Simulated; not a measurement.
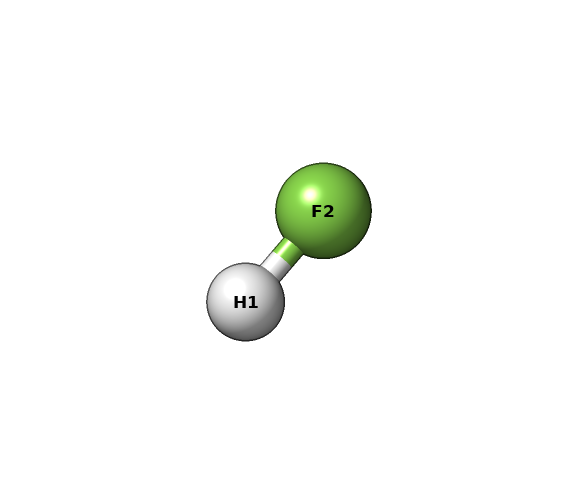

Atoms carry their numbers in the input. Computed geometry: PBE0-D4/def2-TZVP optimisation.

Which atoms are bonded, and how long are the bonds?

| bond | length (Å) |
| --- | --- |
| H1–F2 | 0.920 |

Run time: the PBE0-D4/def2-TZVP relaxation behind this (2 atoms in its input) took 0.65 s on 4 threads of AMD EPYC 7R13. The host was shared, so the time is rough. The program was a development build.
